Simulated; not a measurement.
## Two runs on CH3Cl

System: CH3Cl.
Method of the first run: RKS B3LYP-D4/def2-TZVPPD.

The geometry comes from this level: PBE0-D4/def2-TZVP. Text and figures count atoms from 1; the logs count them from 0 in places.

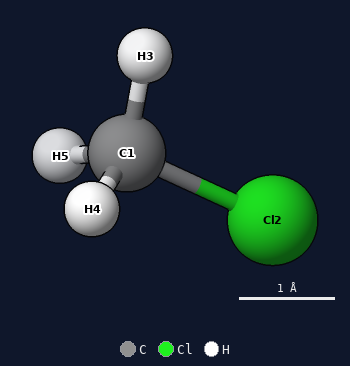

**Figure 1.** The structure as given in the input (ball-and-stick view, seen at a tilt; atoms are numbered from 1 in the order of the input).

## Input, the first run
```yaml
crystal:
  periodic: [false, false, false]
  atoms:
    - {symbol: C, position_ang: [-0.109968, -0.122027, 1.375382]}
    - {symbol: Cl, position_ang: [-1.447053, -0.833372, 0.444114]}
    - {symbol: H, position_ang: [-0.517995, 0.656683, 2.014760]}
    - {symbol: H, position_ang: [0.612792, 0.293835, 0.677363]}
    - {symbol: H, position_ang: [0.342665, -0.908270, 1.974237]}
basis:
  gaussian: {orbitals: "def2-TZVPPD.json"}
hamiltonian: {xc: {name: B3LYP}, dispersion: d4}
```

Launched with:
```bash
dft run in.yaml --threads 4 --pin off --events-out ev --progress --plain --max-ram 9574MiB
```

Hardware: 4 threads of Arm Neoverse V1, 23 GiB of memory available, shared host.

## Output (the first run)
```
Functional definition: B3LYP
  parameter a0 = 0.2
  parameter ax = 0.72
  parameter ac = 0.81
  exchange = (1 - a0 - ax)*slater_x + ax*b88_x + a0*exact_x
  correlation = (1 - ac)*vwn_rpa_c + ac*lyp_c
685 factors; their error is unknown
mean field evaluation 1: about -13606.3758 eV, gradient 4.0e1 eV
mean field evaluation 2: about -13603.9098 eV, gradient 4.9e1 eV
mean field evaluation 4: about -13610.0283 eV, gradient 1.2e0 eV
mean field evaluation 8: about -13610.0449 eV, gradient 4.0e-1 eV
mean field -13610.04509913 eV, -500.1599321732 hartree, gradient 5.8e-5 eV, S^2 0.000000; 0 other end points of the search recorded, 0 dependent functions left out
reference -13610.04532667 eV, -500.1599405352 hartree; 13, 13 occupied and 126, 126 virtual orbitals, 685 factors
Total energy: -13610.12712224 eV, -500.1629464667 hartree
```

The input of the second run differs as follows (lines with − go, lines with + come):
```diff
-    - {symbol: C, position_ang: [-0.109968, -0.122027, 1.375382]}
-    - {symbol: Cl, position_ang: [-1.447053, -0.833372, 0.444114]}
-    - {symbol: H, position_ang: [-0.517995, 0.656683, 2.014760]}
-    - {symbol: H, position_ang: [0.612792, 0.293835, 0.677363]}
-    - {symbol: H, position_ang: [0.342665, -0.908270, 1.974237]}
+    - {symbol: C, position_ang: [-0.114192, -0.124265, 1.373840]}
+    - {symbol: Cl, position_ang: [-1.446415, -0.832946, 0.442934]}
+    - {symbol: H, position_ang: [-0.515223, 0.657208, 2.014954]}
+    - {symbol: H, position_ang: [0.611542, 0.292957, 0.679729]}
+    - {symbol: H, position_ang: [0.344730, -0.906104, 1.974400]}
```

What does this change do to the results?

With the same method and basis, the second run lies 0.03 kcal/mol higher.

## Output (the second run)
```
Functional definition: B3LYP
  parameter a0 = 0.2
  parameter ax = 0.72
  parameter ac = 0.81
  exchange = (1 - a0 - ax)*slater_x + ax*b88_x + a0*exact_x
  correlation = (1 - ac)*vwn_rpa_c + ac*lyp_c
685 factors; their error is unknown
mean field evaluation 1: about -13606.3648 eV, gradient 4.0e1 eV
mean field evaluation 2: about -13603.8972 eV, gradient 4.9e1 eV
mean field evaluation 4: about -13610.0268 eV, gradient 1.2e0 eV
mean field evaluation 8: about -13610.0436 eV, gradient 4.0e-1 eV
mean field evaluation 16: about -13610.0438 eV, gradient 5.7e-5 eV
mean field -13610.04376559 eV, -500.1598831665 hartree, gradient 5.7e-5 eV, S^2 0.000000; 0 other end points of the search recorded, 0 dependent functions left out
reference -13610.04399318 eV, -500.1598915302 hartree; 13, 13 occupied and 126, 126 virtual orbitals, 685 factors
Total energy: -13610.12581289 eV, -500.1628983491 hartree
```

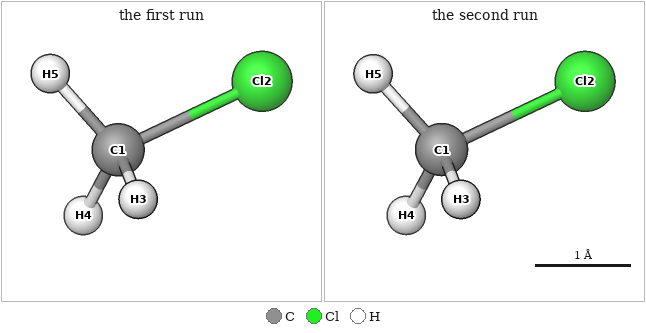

**Figure 2.** The two input geometries at one scale (ball-and-stick view, seen at a tilt). C1 moves most after the best rigid fit: 0.005 Å. Largest moves by element: C 0.005 Å, H 0.003 Å, Cl 0.001 Å. Among the contacts that change: C1–Cl2 1.778 → 1.773 Å.

## The two runs side by side

```csv
quantity,the first run,the second run
outcome,converged,converged
total energy (hartree),−500.162946,−500.162898
basis functions,139,139
wall time (shared host),0.75 s,0.8 s
```
